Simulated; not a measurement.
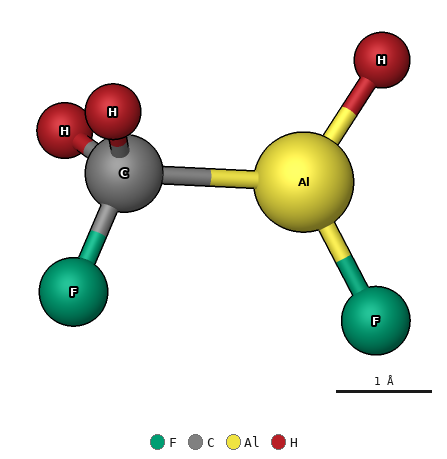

Figure 1. The input geometry (ball-and-stick view, seen at a tilt). Sticks mark near contacts. Bond lengths as drawn: Al–C 1.97 Å, Al–F 1.65 Å, Al–H 1.58 Å, C–F 1.39 Å and C–H 1.10 Å.

Single-point calculation, with input and output: CH3AlF2 (charge +1)

- system: CH3AlF2, charge +1, multiplicity 2
- method: UKS B3LYP-D3/6-31G*

The geometry comes from this level: PBE0-D4/def2-TZVP.

### Input
```yaml
crystal:
  periodic: [false, false, false]
  atoms:
    - {symbol: F, position_ang: [-1.721665, 0.760984, 0.034035]}
    - {symbol: C, position_ang: [-0.340088, 0.803436, -0.134198]}
    - {symbol: Al, position_ang: [0.519530, -0.954016, 0.129801]}
    - {symbol: F, position_ang: [-0.406123, -2.263023, 0.504921]}
    - {symbol: H, position_ang: [-0.132537, 1.197473, -1.138600]}
    - {symbol: H, position_ang: [0.064008, 1.549197, 0.564190]}
    - {symbol: H, position_ang: [2.077975, -1.162050, -0.005950]}
basis:
  gaussian: {orbitals: "6-31G*"}
total_charge: 1
magnetization: {spin_polarized: true, initial_magnetization: 1}
hamiltonian: {xc: {name: B3LYP-D3}}
```

Machine: 2 threads of Arm Neoverse V1, 23 GiB of memory available, shared host.

Command:
```bash
dft run in.yaml --threads 2 --pin off --events-out ev --progress --plain --max-ram 4352MiB
```

### Output
```
Error: YAML parse error: error: line 15 column 19: hamiltonian.xc: no functional is named "B3LYP-D3"; the names, which are not case-sensitive, are SVWN5, SPW92, PBE, PBE0, PBEsol, revPBE, revPBE0, RPBE, rPW86-PBE, HSE06, wPBEh, LC-wPBE, HISS, HF, BLYP, B3LYP, B3LYP5, BHLYP, CAM-B3LYP, r2SCAN, r2SCANh, r2SCAN0, r2SCAN50, B97, wB97, wB97X, wB97X-V, B97M-V, wB97M-V, B2PLYP, B2GP-PLYP, PBE0-DH, PBE-QIDH
  --> <input>:15:19
   |
13 | total_charge: 1
14 | magnetization: {spin_polarized: true, initial_magnetization: 1}
15 | hamiltonian: {xc: {name: B3LYP-D3}}
   |                   ^ hamiltonian.xc: no functional is named "B3LYP-D3"; the names, which are not case-sensitive, are SVWN5, SPW92, PBE, PBE0, PBEsol, revPBE, revPBE0, RPBE, rPW86-PBE, HSE06, wPBEh, LC-wPBE, HISS, HF, BLYP, B3LYP, B3LYP5, BHLYP, CAM-B3LYP, r2SCAN, r2SCANh, r2SCAN0, r2SCAN50, B97, wB97, wB97X, wB97X-V, B97M-V, wB97M-V, B2PLYP, B2GP-PLYP, PBE0-DH, PBE-QIDH
```

### What the run reported

| quantity | value |
| --- | --- |
| outcome | refused by the program |

This input holds a deliberate fault: method. The program refused the input: “YAML parse error: error: line 15 column 19: hamiltonian.xc: no functional is named "B3LYP-D3" …”

Timing: the run behind this (7 atoms in its input) lasted 0.05 s of wall time on 2 threads of Arm Neoverse V1. The machine was shared with other jobs. The program was a development build.
